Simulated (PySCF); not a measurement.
**C6H7FOSi: density, localisation and related maps**

The calculation's input:

```
{"job": {"kind": "uv", "xc": "wB97X-D", "basis": "def2-SVPD", "nstates": 8, "ntriplets": 3}, "charge": 0, "multiplicity": 1}
C      1.754001     0.753285    -1.839332
C      1.431438     0.738570    -0.685133
C      1.061636     0.709746     0.692038
C      0.457955    -0.519405     1.253064
C      0.588711    -1.796361     1.501164
C     -0.409043     0.655185     1.134888
O     -1.471020     0.695708     0.269874
Si    -1.760789     0.146948    -1.215888
F     -3.361944     0.161364    -1.211361
H      2.043440     0.780136    -2.846718
H      1.718745     1.292959     1.330505
H      1.524754    -2.310064     1.349434
H     -0.233020    -2.381348     1.882147
H     -0.645472     1.216979     2.035682
H     -1.356506     1.096041    -2.236002
H     -1.350483    -1.230799    -1.425774
```

Run with:

```sh
OMP_NUM_THREADS=1 python probes_run.py task.json out
```

Geometry: GFN2-xTB.

The calculation used PySCF, wB97X-D/def2-SVPD, SCF density, gas phase.

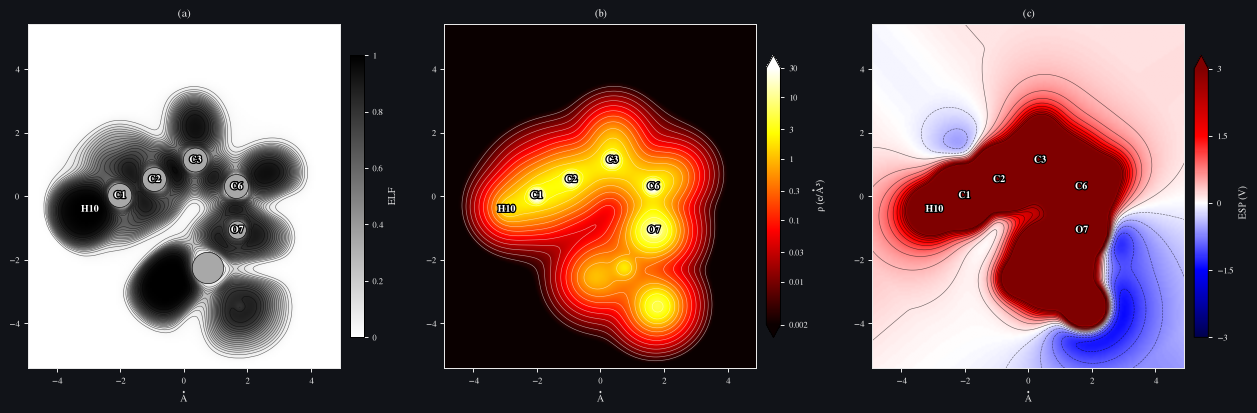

Figure 1. (a) electron localisation function; (b) electron density; (c) electrostatic potential on the plane of atoms C2, C3 and C6. Grey discs cover the atomic cores in the ELF map.

What do the fields say about this system?

Answer. The plane passes through C, O and H nuclei.
C–C (1.20 Å): ρ at the midpoint is about 2.7 e/Å³; the ELF peaks at about 0.80 between the atoms; a multiple bond.
C–O (1.37 Å): the density is about 2.2 e/Å³ at the midpoint, with its minimum of 1.8 e/Å³ about 0.5 Å from C; the ELF peaks at about 0.90 between the atoms: a polar covalent bond.
C–H (1.05 Å): the density is about 2.1 e/Å³ at the midpoint; the ELF climbs to about 1 towards the hydrogen, as it does in any bond to H (an ordinary covalent bond to hydrogen).
The ELF also peaks beside F9 and O7, away from the bonds: lone-pair regions.
In this plane, outside the dense part of the molecule, the potential is most negative (−1.4 V) near F9, which lies off the plane.

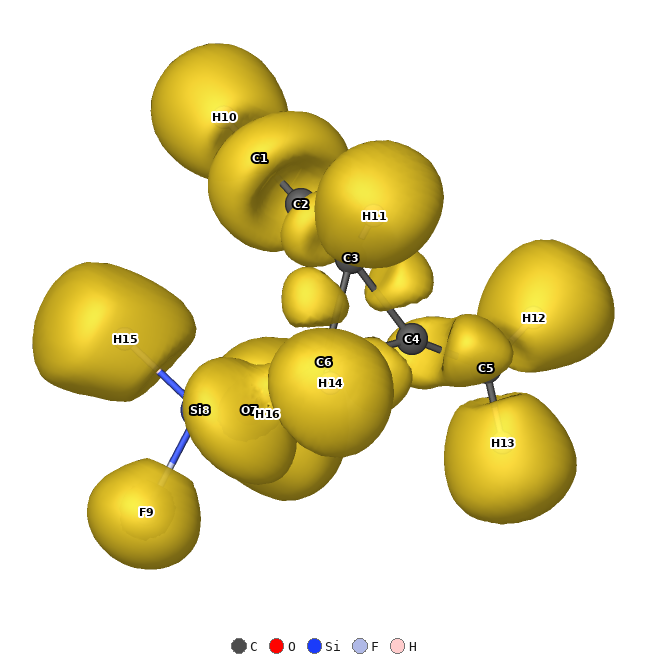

Figure 2. Isosurface of the electron localisation function at 0.75 (yellow), seen at a tilt. Core shells and regions of very low density are left out.

What do the ELF domains correspond to?

Answer. The surface consists of six regions between bonded C–C atoms (shared pairs), seven regions around hydrogen nuclei, one region on O in which the atom's valence shell and bonds are merged and one region wrapped around F (its lone pairs, merged into a ring or cap).

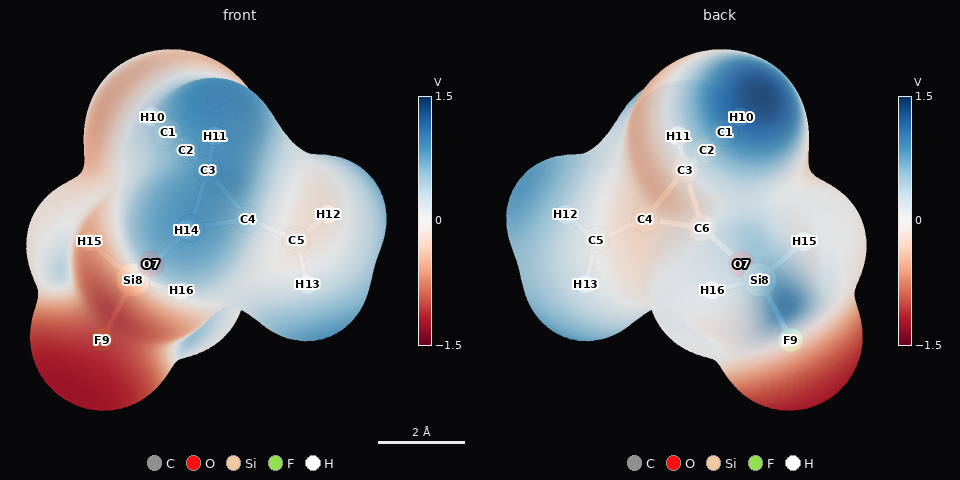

Figure 3. The electrostatic potential painted on the density surface at 0.001 e/bohr³, seen from the front and from behind; the colour scale runs from red (negative) to blue (positive).

Describe the electrostatic potential map.

Answer. The most negative region (about −1.2 V, or −28 kcal/mol for a unit charge) lies over F9, the most positive (about +1.3 V, or +30 kcal/mol for a unit charge) over H10.

What dipole moment does the calculation give?

Answer. Its dipole moment is 2.91 D.

Run time: the TDDFT wB97X-D/def2-SVPD run behind this (16 atoms in its input) took 2.1 min of wall time on one thread of Arm Neoverse N1, with a peak memory of 1.1 GiB. The host was shared, so the time is rough.
